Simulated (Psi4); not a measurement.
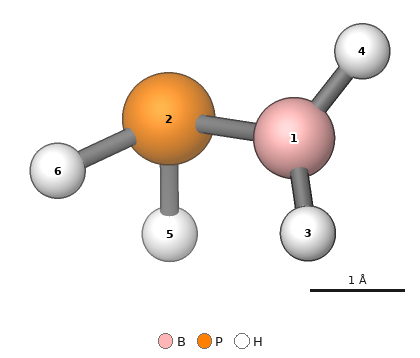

**Figure 1.** The input geometry (ball-and-stick view, seen at a tilt; atoms are numbered from 1 in the order of the input). Bond lengths as drawn: B–H 1.19 to 1.20 Å, B–P 1.84 Å and H–P 1.44 Å.

## Property calculation, with input and output: BPH$_{4}$ (charge −1)

System: BPH$_{4}$, charge −1, multiplicity 2, SMILES [BH2-]P.
Method: CASSCF/cc-pVDZ, ROHF (Psi4 1.11).

The run did not end well. The geometry comes from this level: GFN2-xTB.

**Input file (input.in)**
```
memory 1600 MB

molecule {
  -1 2
  B      0.058330    -0.904490    -0.063420
  P      0.594500     0.859390    -0.069700
  H     -1.074820    -1.226640     0.137320
  H      0.887520    -1.733390    -0.266300
  H     -0.421990     1.553630    -0.816460
  H     -0.043540     1.451500     1.078550
  symmetry c1
}

set basis cc-pVDZ
set reference rohf
set puream true
set scf_type df
set restricted_docc [8]
set active [9]
set mcscf_type df
set mcscf_maxiter 80
set mcscf_r_convergence 0.0001
set mcscf_e_convergence 1e-06
set nat_orbs true
set maxiter 150

result, w = energy("casscf", return_wfn=True)
oeprop(w, "DIPOLE", "QUADRUPOLE", "MULLIKEN_CHARGES", "LOWDIN_CHARGES", title="CASSCF")
```

Machine: 1 thread of AMD EPYC (Zen 5), 16 GiB of memory available, shared host.

Command:
```bash
psi4 -i input.in -o input.out -n 1
```

**Log**
```
Psi4 1.11 release

   => Loading Basis Set <=

    Name: CC-PVDZ
    Role: ORBITAL
    Keyword: BASIS

         ---------------------------------------------------------
                                   SCF
                             ROHF Reference
                        1 Threads,   1525 MiB Core
         ---------------------------------------------------------

  ==> Geometry <==

    Molecular point group: c1
    Full point group: C1

    Geometry (in Angstrom), charge = -1, multiplicity = 2:

       Center              X                  Y                   Z               Mass
    ------------   -----------------  -----------------  -----------------  -----------------
         B           -0.341504592510    -1.267554593516    -0.004244357350    11.009305360000
         P            0.194665407490     0.496325406484    -0.010524357350    30.973761998420
         H           -1.474654592510    -1.589704593516     0.196495642650     1.007825032230
         H            0.487685407490    -2.096454593516    -0.207124357350     1.007825032230
         H           -0.821824592510     1.190565406484    -0.757284357350     1.007825032230
         H           -0.443374592510     1.088435406484     1.137725642650     1.007825032230

  Running in c1 symmetry.

  Rotational constants: A =      2.87518  B =      0.43585  C =      0.41351 [cm^-1]
  Rotational constants: A =  86195.63329  B =  13066.47878  C =  12396.85262 [MHz]
  Nuclear repulsion =   46.180807373407774

  Charge       = -1
  Multiplicity = 2
  Electrons    = 25
  Nalpha       = 13
  Nbeta        = 12

  ==> Algorithm <==

  SCF Algorithm Type is DF.
  DIIS enabled.
  MOM disabled.
  Fractional occupation disabled.
  Guess Type is SAD.
  Energy threshold   = 1.00e-08
  Density threshold  = 1.00e-08
  Integral threshold = 1.00e-12

  ==> Primary Basis <==

  Basis Set: CC-PVDZ
    Blend: CC-PVDZ
    Number of shells: 26
    Number of basis functions: 52
    Number of Cartesian functions: 54
    Spherical Harmonics?: true
    Max angular momentum: 2

   => Loading Basis Set <=

    Name: (CC-PVDZ AUX)
    Role: JKFIT
    Keyword: DF_BASIS_SCF

  ==> Integral Setup <==

  DFHelper Memory: AOs need 0.007 GiB; user supplied 1.118 GiB.
  SCF_SUBTYPE=INCORE selected. In-core MEM_DF algorithm will be used.
  Using in-core AOs.

  ==> MemDFJK: Density-Fitted J/K Matrices <==

    J tasked:                   Yes
    K tasked:                   Yes
    wK tasked:                   No
    Memory [MiB]:              1144
    Algorithm:                 Core
    Schwarz Cutoff:           1E-12
    Mask sparsity (%):       0.0000
    Fitting Condition:        1E-10

   => Auxiliary Basis Set <=

  Basis Set: (CC-PVDZ AUX)
    Blend: CC-PVDZ-JKFIT
    Number of shells: 96
    Number of basis functions: 274
    Number of Cartesian functions: 311
    Spherical Harmonics?: true
    Max angular momentum: 3

  Minimum eigenvalue in the overlap matrix is 8.3632050762E-03.
  Reciprocal condition number of the overlap matrix is 1.9287040011E-03.
    Using symmetric orthogonalization.

  ==> Pre-Iterations <==

  SCF Guess: Superposition of Atomic Densities via on-the-fly atomic UHF (no occupation information).

   -------------------------
    Irrep   Nso     Nmo
   -------------------------
     A         52      52
   -------------------------
    Total      52      52
   -------------------------

  ==> Iterations <==

                           Total Energy        Delta E     RMS |[F,P]|

   @DF-ROHF iter SAD:  -367.07696350633466   -3.67077e+02   0.00000e+00
   @DF-ROHF iter   1:  -367.59491836861042   -5.17955e-01   4.55994e-03 DIIS
   @DF-ROHF iter   2:  -367.67023070278174   -7.53123e-02   2.05841e-03 DIIS
   @DF-ROHF iter   3:  -367.68641139711661   -1.61807e-02   3.60957e-04 DIIS
   @DF-ROHF iter   4:  -367.68751490284990   -1.10351e-03   8.14188e-05 DIIS
   @DF-ROHF iter   5:  -367.68757589969056   -6.09968e-05   2.04624e-05 DIIS
   @DF-ROHF iter   6:  -367.68757911446022   -3.21477e-06   4.38327e-06 DIIS
   @DF-ROHF iter   7:  -367.68757925111339   -1.36653e-07   9.32659e-07 DIIS
   @DF-ROHF iter   8:  -367.68757925910836   -7.99497e-09   1.81348e-07 DIIS
   @DF-ROHF iter   9:  -367.68757925941907   -3.10706e-10   3.74959e-08 DIIS
   @DF-ROHF iter  10:  -367.68757925943356   -1.44951e-11   8.41252e-09 DIIS
  Energy and wave function converged.

  ==> Post-Iterations <==

    Orbital Energies [Eh]
    ---------------------

    Doubly Occupied:

       1A    -79.712194     2A     -7.327752     3A     -7.254088
       4A     -5.148601     5A     -5.148346     6A     -5.146742
       7A     -0.628948     8A     -0.422786     9A     -0.280233
      10A     -0.271457    11A     -0.223858    12A     -0.129217

    Singly Occupied:

      13A      0.157616

    Virtual:

      14A      0.367743    15A      0.385319    16A      0.446532
      17A      0.472129    18A      0.505124    19A      0.599609
      20A      0.638567    21A      0.677756    22A      0.735474
      23A      0.740296    24A      0.816954    25A      0.865381
      26A      0.868691    27A      0.907072    28A      0.947208
      29A      0.967823    30A      1.025753    31A      1.066644
      32A      1.095640    33A      1.166747    34A      1.243539
      35A      1.374975    36A      1.384320    37A      1.403925
      38A      1.587641    39A      1.672665    40A      1.697304
      41A      1.870278    42A      1.916292    43A      2.005420
      44A      2.017244    45A      2.102178    46A      2.208502
      47A      2.288940    48A      2.495857    49A      2.507357
      50A      2.558856    51A      2.824433    52A      2.882958

    Final Occupation by Irrep:
              A
    DOCC [    12 ]
    SOCC [     1 ]
    NA   [    13 ]
    NB   [    12 ]

  @DF-ROHF Final Energy:  -367.68757925943356

   => Energetics <=

    Nuclear Repulsion Energy =             46.1808073734077738
    One-Electron Energy =                -604.3255894241372062
    Two-Electron Energy =                 190.4572027912958561
    Total Energy =                       -367.6875792594335621

Computation Completed

Properties will be evaluated at   0.000000,   0.000000,   0.000000 [a0]

Properties computed using the SCF density matrix

 Multipole Moments:

 ------------------------------------------------------------------------------------
     Multipole            Electronic (a.u.)      Nuclear  (a.u.)        Total (a.u.)
 ------------------------------------------------------------------------------------

 L = 1.  Multiply by 2.5417464519 to convert [e a0] to [Debye]
 Dipole X            :          2.2081293           -1.9647676            0.2433617
 Dipole Y            :          1.6872689           -0.5670128            1.1202562
 Dipole Z            :         -0.3450318            0.3604188            0.0153870
 Magnitude           :                                                    1.1464884

 ------------------------------------------------------------------------------------

	total time  =          0 seconds =       0.00 minutes
  Constructing Basis Sets for MCSCF...

   => Loading Basis Set <=

    Name: (CC-PVDZ AUX)
    Role: JKFIT
    Keyword: DF_BASIS_SCF

         ---------------------------------------------------------
                Multi-Configurational Self-Consistent Field
                            (a 'D E T C I' module)

         ---------------------------------------------------------

Warning: iopen=0,opentype!=closed. Making iopen=1

   ==> Parameters <==

    EX LEVEL       =        9      H0 BLOCKSIZE  =     1000
    VAL EX LEVEL   =        0      H0 GUESS SIZE =     1000
    H0COUPLINGSIZE =        0      H0 COUPLING   =       NO
    MAXITER        =       12      NUM PRINT     =       20
    NUM ROOTS      =        1      ICORE         =        1
    PRINT LVL      =        1      FCI           =      YES
    R CONV         = 1.00e-07      MIXED         =      YES
    E CONV         = 1.00e-06      MIXED4        =      YES
    R4S            =       NO      REPL OTF      =       NO
    DIAG METHOD    =      SEM      FOLLOW ROOT   =        0
    PRECONDITIONER = DAVIDSON      UPDATE        = DAVIDSON
    S              =   0.5000      Ms0           =       NO
    GUESS VECTOR   =  H0BLOCK      OPENTYPE      = HIGHSPIN
    COLLAPSE SIZE  =        1      HD AVG        = EVANGELISTI
    MAX NUM VECS   =       13      REF SYM       =     AUTO
    IOPEN        =      YES

    EX ALLOW       =  1  1  1  1  1  1  1  1  1
    STATE AVERAGE  =  0(1.00)

   ==> CI Orbital and Space information <==

   ------------------------------------
               Space    Total     A
   ------------------------------------
                 Nso       52    52
                 Nmo       52    52
               Ndocc       12    12
               Nsocc        1     1
   ------------------------------------
               MCSCF Spaces
   ------------------------------------
         Frozen DOCC        0     0
     Restricted DOCC        8     8
              Active        9     9
     Restricted UOCC       35    35
         Frozen UOCC        0     0
   ------------------------------------

   ==> Setting up CI strings <==

    There are 126 alpha and 126 beta strings
    The CI space requires 15876 (1.59E+04) determinants and 1 blocks

   ==> Setting up DF-MCSCF integrals <==

  DFHelper Memory: AOs need 0.007 GiB; user supplied 1.192 GiB.
  SCF_SUBTYPE=INCORE selected. In-core MEM_DF algorithm will be used.
  Using in-core AOs.

  ==> MemDFJK: Density-Fitted J/K Matrices <==

    J tasked:                   Yes
    K tasked:                   Yes
    wK tasked:                   No
    Memory [MiB]:              1220
    Algorithm:                 Core
    Schwarz Cutoff:           1E-12
    Mask sparsity (%):       0.0000
    Fitting Condition:        1E-10

   => Auxiliary Basis Set <=

  Basis Set: (CC-PVDZ AUX)
    Blend: CC-PVDZ-JKFIT
    Number of shells: 96
    Number of basis functions: 274
    Number of Cartesian functions: 311
    Spherical Harmonics?: true
    Max angular momentum: 3

  DFHelper Memory: AOs need 0.007 GiB; user supplied 1.192 GiB.
  SCF_SUBTYPE=INCORE selected. In-core MEM_DF algorithm will be used.
  Using in-core AOs.

   ==> Starting DF-MCSCF iterations <==

           Iter         Total Energy       Delta E   Orb RMS    CI RMS  NCI NORB
   @DF-MCSCF  1:   -367.699565466013   -1.1986e-02  1.30e-03  3.40e-07    8    1  Initial CI
   @DF-MCSCF  2:   -367.717791621190   -1.8226e-02  1.78e-03  6.12e-07   10    1  TS
   @DF-MCSCF  3:   -367.726540770001   -8.7491e-03  1.16e-03  1.25e-06    9    1  TS
   @DF-MCSCF  4:   -367.730687521275   -4.1468e-03  8.29e-04  4.20e-07   10    1  TS, DIIS
   @DF-MCSCF  5:   -367.733464521807   -2.7770e-03  6.47e-04  6.02e-07   10    1  TS, DIIS
   @DF-MCSCF  6:   -367.735710037145   -2.2455e-03  5.44e-04  2.62e-07   11    1  TS, DIIS
   @DF-MCSCF  7:   -367.737271420514   -1.5614e-03  4.50e-04  2.84e-07   11    1  TS, DIIS
   @DF-MCSCF  8:   -367.738495785536   -1.2244e-03  3.16e-04  2.36e-07   11    1  TS, DIIS
   @DF-MCSCF  9:   -367.739448560565   -9.5278e-04  2.86e-04  2.60e-07   11    1  TS, DIIS
   @DF-MCSCF 10:   -367.739987821615   -5.3926e-04  2.99e-04  1.29e-07   11    1  TS, DIIS
   @DF-MCSCF 11:   -367.741068731740   -1.0809e-03  3.38e-04  1.70e-07   11    1  TS, DIIS
   @DF-MCSCF 12:   -367.741130484785   -6.1753e-05  3.40e-04  1.49e-07    8    1  TS, DIIS
   @DF-MCSCF 13:   -367.740664279271    4.6621e-04  3.21e-04  1.67e-07   10    1  TS, DIIS
   @DF-MCSCF 14:   -367.740353107660    3.1117e-04  3.03e-04  1.88e-07   10    1  TS, DIIS
   @DF-MCSCF 15:   -367.740371117960   -1.8010e-05  2.90e-04  1.34e-07   11    1  TS, DIIS
   @DF-MCSCF 16:   -367.740921711495   -5.5059e-04  2.75e-04  1.34e-07   12    1  TS, DIIS
   @DF-MCSCF 17:   -367.741289257536   -3.6755e-04  2.78e-04  1.88e-07   11    1  TS, DIIS
   @DF-MCSCF 18:   -367.741298894316   -9.6368e-06  2.70e-04  1.31e-07   11    1  TS, DIIS
   @DF-MCSCF 19:   -367.741433265533   -1.3437e-04  2.76e-04  1.46e-07   10    1  TS, DIIS
   @DF-MCSCF 20:   -367.741456358931   -2.3093e-05  2.72e-04  1.39e-07   10    1  TS, DIIS
   @DF-MCSCF 21:   -367.741530360537   -7.4002e-05  2.78e-04  1.81e-07   10    1  TS, DIIS
   @DF-MCSCF 22:   -367.741947029119   -4.1667e-04  2.95e-04  1.47e-07   11    1  TS, DIIS
   @DF-MCSCF 23:   -367.741827718782    1.1931e-04  2.92e-04  2.88e-07    8    1  TS, DIIS
   @DF-MCSCF 24:   -367.741719630204    1.0809e-04  2.93e-04  1.62e-07    9    1  TS, DIIS
   @DF-MCSCF 25:   -367.741708994810    1.0635e-05  2.96e-04  1.14e-07   11    1  TS, DIIS
   @DF-MCSCF 26:   -367.741886384690   -1.7739e-04  2.93e-04  1.24e-07   11    1  TS, DIIS
   @DF-MCSCF 27:   -367.741883135352    3.2493e-06  2.88e-04  2.06e-07   10    1  TS, DIIS
   @DF-MCSCF 28:   -367.741882567454    5.6790e-07  2.92e-04  1.36e-07   10    1  TS, DIIS
   @DF-MCSCF 29:   -367.741842166734    4.0401e-05  2.76e-04  1.36e-07   11    1  TS, DIIS
   @DF-MCSCF 30:   -367.742396283385   -5.5412e-04  2.79e-04  1.33e-07   11    1  TS, DIIS
   @DF-MCSCF 31:   -367.742499073787   -1.0279e-04  2.79e-04  1.77e-07    9    1  TS, DIIS
   @DF-MCSCF 32:   -367.742495851385    3.2224e-06  2.78e-04  1.70e-07    9    1  TS, DIIS
   @DF-MCSCF 33:   -367.742496663114   -8.1173e-07  2.77e-04  2.53e-07    9    1  TS, DIIS
   @DF-MCSCF 34:   -367.742549776930   -5.3114e-05  2.63e-04  1.89e-07   11    1  TS, DIIS
   @DF-MCSCF 35:   -367.742330236388    2.1954e-04  2.43e-04  1.32e-07   12    1  TS, DIIS
   @DF-MCSCF 36:   -367.742303392994    2.6843e-05  2.39e-04  1.87e-07   10    1  TS, DIIS
   @DF-MCSCF 37:   -367.742225525253    7.7868e-05  2.44e-04  1.81e-07   11    1  TS, DIIS
   @DF-MCSCF 38:   -367.742326871324   -1.0135e-04  2.24e-04  1.65e-07   12    1  TS, DIIS
   @DF-MCSCF 39:   -367.742510907168   -1.8404e-04  2.29e-04  1.36e-07   10    1  TS, DIIS
   @DF-MCSCF 40:   -367.742573377138   -6.2470e-05  2.34e-04  1.09e-07   10    1  TS, DIIS
   @DF-MCSCF 41:   -367.742442190587    1.3119e-04  2.29e-04  8.85e-08   11    1  TS, DIIS
   @DF-MCSCF 42:   -367.742397405550    4.4785e-05  2.25e-04  1.12e-07   10    1  TS, DIIS
   @DF-MCSCF 43:   -367.742489209710   -9.1804e-05  2.24e-04  1.09e-07   11    1  TS, DIIS
   @DF-MCSCF 44:   -367.742701899521   -2.1269e-04  2.34e-04  1.03e-07   12    1  TS, DIIS
   @DF-MCSCF 45:   -367.742533635186    1.6826e-04  2.29e-04  9.75e-08   12    1  TS, DIIS
   @DF-MCSCF 46:   -367.742443311365    9.0324e-05  2.28e-04  1.15e-07   12    1  TS, DIIS
   @DF-MCSCF 47:   -367.742464850089   -2.1539e-05  2.31e-04  9.35e-08   12    1  TS, DIIS
   @DF-MCSCF 48:   -367.742512821899   -4.7972e-05  2.31e-04  2.11e-07   10    1  TS, DIIS
   @DF-MCSCF 49:   -367.742546003145   -3.3181e-05  2.32e-04  2.29e-07   10    1  TS, DIIS
   @DF-MCSCF 50:   -367.742645177840   -9.9175e-05  2.40e-04  2.06e-07   11    1  TS, DIIS
   @DF-MCSCF 51:   -367.742634073459    1.1104e-05  2.38e-04  1.80e-07    9    1  TS, DIIS
   @DF-MCSCF 52:   -367.742724635204   -9.0562e-05  2.40e-04  1.63e-07   11    1  TS, DIIS
   @DF-MCSCF 53:   -367.742512070135    2.1257e-04  2.37e-04  1.33e-07   11    1  TS, DIIS
   @DF-MCSCF 54:   -367.742310693060    2.0138e-04  2.35e-04  2.08e-07   10    1  TS, DIIS
   @DF-MCSCF 55:   -367.742145122076    1.6557e-04  2.32e-04  1.14e-07   11    1  TS, DIIS
   @DF-MCSCF 56:   -367.742084073870    6.1048e-05  2.31e-04  1.40e-07   11    1  TS, DIIS
   @DF-MCSCF 57:   -367.742116016271   -3.1942e-05  2.33e-04  1.05e-07   10    1  TS, DIIS
   @DF-MCSCF 58:   -367.741829946384    2.8607e-04  2.20e-04  1.74e-07   11    1  TS, DIIS
   @DF-MCSCF 59:   -367.741720908301    1.0904e-04  2.15e-04  1.08e-07   10    1  TS, DIIS
   @DF-MCSCF 60:   -367.741637389245    8.3519e-05  2.11e-04  1.08e-07   10    1  TS, DIIS
   @DF-MCSCF 61:   -367.741675122882   -3.7734e-05  2.10e-04  1.12e-07   11    1  TS, DIIS
   @DF-MCSCF 62:   -367.741700426260   -2.5303e-05  2.11e-04  1.70e-07    8    1  TS, DIIS
   @DF-MCSCF 63:   -367.741555909689    1.4452e-04  2.00e-04  1.90e-07   11    1  TS, DIIS
   @DF-MCSCF 64:   -367.741487315820    6.8594e-05  1.89e-04  1.84e-07   12    1  TS, DIIS
   @DF-MCSCF 65:   -367.741552806626   -6.5491e-05  1.93e-04  1.78e-07   11    1  TS, DIIS
   @DF-MCSCF 66:   -367.741561381290   -8.5747e-06  1.94e-04  1.49e-07   10    1  TS, DIIS
   @DF-MCSCF 67:   -367.741614804801   -5.3424e-05  1.96e-04  1.80e-07   10    1  TS, DIIS
   @DF-MCSCF 68:   -367.741565017587    4.9787e-05  1.95e-04  1.75e-07   11    1  TS, DIIS
   @DF-MCSCF 69:   -367.741694086171   -1.2907e-04  1.96e-04  1.41e-07   12    1  TS, DIIS
   @DF-MCSCF 70:   -367.742218880799   -5.2479e-04  2.32e-04  1.33e-07   11    1  TS, DIIS
   @DF-MCSCF 71:   -367.741547453795    6.7143e-04  1.97e-04  9.71e-08   12    1  TS, DIIS
   @DF-MCSCF 72:   -367.741463417042    8.4037e-05  1.90e-04  1.25e-07   11    1  TS, DIIS
   @DF-MCSCF 73:   -367.741295454340    1.6796e-04  1.83e-04  1.51e-07   11    1  TS, DIIS
   @DF-MCSCF 74:   -367.741193147964    1.0231e-04  1.76e-04  8.19e-08   11    1  TS, DIIS
   @DF-MCSCF 75:   -367.740995080809    1.9807e-04  1.61e-04  9.55e-08   12    1  TS, DIIS
   @DF-MCSCF 76:   -367.740624070684    3.7101e-04  1.27e-04  1.26e-07   12    1  TS, DIIS
   @DF-MCSCF 77:   -367.740309231229    3.1484e-04  1.34e-04  0.00e+00   12    1  TS, DIIS
   @DF-MCSCF 78:   -367.740392665652   -8.3434e-05  1.26e-04  8.58e-08   11    1  TS, DIIS
   @DF-MCSCF 79:   -367.740512250496   -1.1958e-04  1.28e-04  7.81e-08   11    1  TS, DIIS
   @DF-MCSCF 80:   -367.740518976713   -6.7262e-06  1.27e-04  6.61e-08    9    1  TS, DIIS
   @DF-MCSCF Final Energy: -367.740518976712849

psi4.driver.p4util.exceptions.PsiException: MCSCF: Iterations did not converge!

Printing out the relevant lines from the Psithon --> Python processed input file:
    core.set_global_option("MCSCF_MAXITER", 80)
    core.set_global_option("MCSCF_R_CONVERGENCE", 0.0001)
    core.set_global_option("MCSCF_E_CONVERGENCE", 1e-06)
    core.set_global_option("NAT_ORBS", "true")
    core.set_global_option("MAXITER", 150)
--> result, w = energy("casscf", return_wfn=True)
    oeprop(w, "DIPOLE", "QUADRUPOLE", "MULLIKEN_CHARGES", "LOWDIN_CHARGES", title="CASSCF")

!--------------------------------------!
!                                      !
!  MCSCF: Iterations did not converge! !
!                                      !
!--------------------------------------!

    Psi4 run time: 0:00:31.65
```

**Outcome**

- outcome: not converged
- wall time: 32 s
- peak memory: 0.25 GiB

**What went wrong**

The run did not converge: “MCSCF: Iterations did not converge!” Its last values are not results. The record of the run, not the program, notes: active space taken by orbital order; may be a local solution.
